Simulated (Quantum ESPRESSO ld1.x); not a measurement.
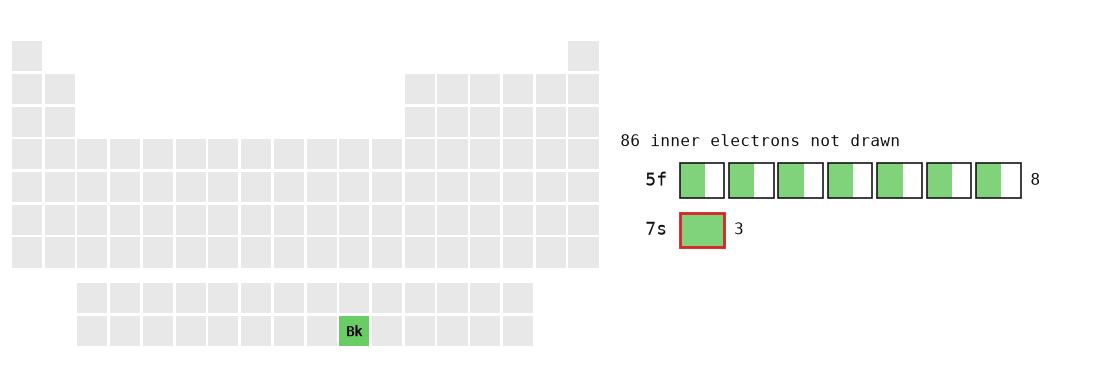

Left, the place of berkelium in the periodic table; right, the outer shells as the input fills them: a box for each of the 2l + 1 orbitals, shaded by the share of the shell that is filled, with the electron count at the right; red boxes mark what can't be (7s).

# Bk³⁺: atomic calculation

Bk³⁺, configuration typed as [Rn] 5f8 7s3. Level asked for: radial all-electron Kohn-Sham run of Quantum ESPRESSO ld1.x with rel=1, dft='PBE' as typed.

**Outcome**

- outcome: refused by the program
- hardware: 1 CPU thread, shared host

**What went wrong**

One thing in this input was made wrong on purpose: overfilled shell. The program refused the input: “Error in routine el_config (17): wrong occupancy:3”.

**Input file**
```
 &input
    zed=97.0,
    iswitch=1,
    rel=1,
    dft='PBE',
    config='[Rn] 5f8 7s3',
    prefix='ld1',
    max_out_wfc=37,
    file_charge='ld1.rho',
 /
```

Run as:
```bash
OMP_NUM_THREADS=1 ld1.x < ld1.in > ld1.out
```

**The program's output**
```
     Program LD1 v.7.5 starts

 %%%%%%%%%%%%%%%%%%%%%%%%%%%%%%%%%%%%%%%%%%%%%%%%%%%%%%%%%%%%%%%%%%%%%%%%%%%%%%
     Error in routine el_config (17):
     wrong occupancy:3
 %%%%%%%%%%%%%%%%%%%%%%%%%%%%%%%%%%%%%%%%%%%%%%%%%%%%%%%%%%%%%%%%%%%%%%%%%%%%%%

     stopping ...
```

Timing: the calculation behind this lasted 0.53 s of wall time on one thread (processor not recorded). Quantum ESPRESSO was version 7.5.
